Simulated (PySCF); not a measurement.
## Single-point calculation, with input and output: LiO

LiO (lithium oxide), multiplicity 2, computed with BLYP/def2-TZVPPD, UKS (PySCF 2.14.0).

A bond length was changed on purpose from its optimised value.

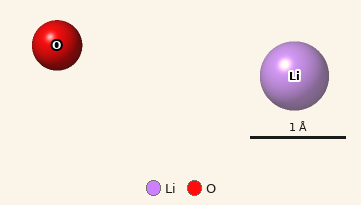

Figure 1. The structure as given in the input (ball-and-stick view, seen at a tilt). Sticks are drawn by distance; a stretched bond gets none, so the picture shows separate pieces.

Key numbers:

| quantity | value |
| --- | --- |
| outcome | converged |
| total energy | −82.645308 hartree |
| basis functions | 62 |
| ⟨S²⟩ | 0.837 |
| dipole moment | 8.95 D |
| hardware | 1 thread of Arm Neoverse V1, 24 GiB of memory available, shared host |
| wall time | 7.8 s |
| peak memory | 0.3 GiB |

⟨S²⟩ is 0.84 against 0.75 for a pure state: the solution is spin-contaminated.

Input (calc.py):
```python
from pyscf import gto, dft

mol = gto.M(
    atom='Li 0.000000 0.000000 -1.252600; O 0.000000 0.000000 1.565800',
    max_memory=1860,
    verbose=3,
    basis='def2-tzvppd',
    spin=1,
    charge=0,
)

mf = dft.UKS(mol)
mf.xc = 'blyp'
mf.conv_tol = 1e-10
mf.grids.level = 5
mf.kernel()
if not mf.converged:
    mf = mf.newton().run(mf.mo_coeff, mf.mo_occ)

energy = mf.e_tot
print('Final energy', energy)
```

Launch command:
```bash
OMP_NUM_THREADS=1 python calc.py
```

The program's output:
```
WARN: HOMO -0.335365721025356 >= LUMO -0.335365721025376

WARN: HOMO -0.0344205874544827 >= LUMO -0.0348196209200976

converged SCF energy = -82.6453079396996  <S^2> = 0.83747546  2S+1 = 2.0856418
Final energy -82.64530793969965
```
